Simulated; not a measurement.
# Single-point calculation, with input and output: C2H7NSSi

The run: single-point calculation of C2H7NSSi, SMILES NC=C[SiH2]S. Method and program: RKS B2PLYP/cc-pVTZ-DK.

The geometry comes from this level: PBE0-D4/def2-TZVP.

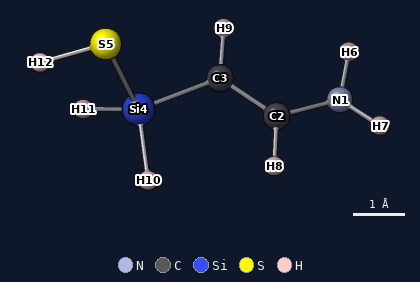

The input geometry (ball-and-stick view, seen at a tilt; atoms are numbered from 1 in the order of the input).

**Input file**
```yaml
crystal:
  periodic: [true, true, true]
  atoms:
    - {symbol: N, position_ang: [-0.756642, 1.923484, 1.526377]}
    - {symbol: C, position_ang: [-0.493778, 1.106704, 0.469518]}
    - {symbol: C, position_ang: [-0.138931, -0.189917, 0.520465]}
    - {symbol: Si, position_ang: [0.119444, -1.157002, -1.005576]}
    - {symbol: S, position_ang: [2.184778, -1.754802, -1.091208]}
    - {symbol: H, position_ang: [-0.497425, 1.618017, 2.448473]}
    - {symbol: H, position_ang: [-0.764780, 2.916078, 1.381163]}
    - {symbol: H, position_ang: [-0.635503, 1.591430, -0.494170]}
    - {symbol: H, position_ang: [0.005114, -0.654561, 1.494400]}
    - {symbol: H, position_ang: [-0.241234, -0.296630, -2.167740]}
    - {symbol: H, position_ang: [-0.687981, -2.405470, -1.079221]}
    - {symbol: H, position_ang: [1.983839, -2.752431, -1.968478]}
basis:
  gaussian: {orbitals: cc-pVTZ-DK}
hamiltonian: {xc: {name: B2PLYP}}
scf: {lower_state_search: light}
```

Run on 4 threads of Arm Neoverse V2, 23 GiB of memory available, shared host.

Launch command:
```bash
dft run in.yaml --threads 4 --pin off --events-out ev --progress --plain --max-ram 10444MiB
```

**Output**
```
Error: YAML parse error: error: line 2 column 3: crystal: missing field `lattice` (a structure is typed as `lattice` and `atoms`, a molecule's as `atoms` in Å alone, or read from a run's directory, `checkpoint`)
 --> <input>:2:3
  |
1 | crystal:
2 |   periodic: [true, true, true]
  |   ^ crystal: missing field `lattice` (a structure is typed as `lattice` and `atoms`, a molecule's as `atoms` in Å alone, or read from a run's directory, `checkpoint`)
3 |   atoms:
4 |     - {symbol: N, position_ang: [-0.756642, 1.923484, 1.526377]}
  |
```

**Outcome**

```csv
quantity,value
outcome,refused by the program
```

**Diagnosis**

This input holds a deliberate fault: periodic. The program refused the input: “YAML parse error: error: line 2 column 3: crystal: missing field `lattice` (a structure is typed as `lattice` and `atoms`, a molecule's as `atoms` in Å alone, or read from a run's directory, `checkpoint`) --> <input>:2:3 | 1 | crystal: 2 | periodic: [true, true, true] | ^ crystal: missing field `lattice` (a structure …”

Cost: the run behind this (12 atoms in its input) lasted 0.05 s of wall time on 4 threads of Arm Neoverse V2. The machine was shared with other jobs. The program was a development build.
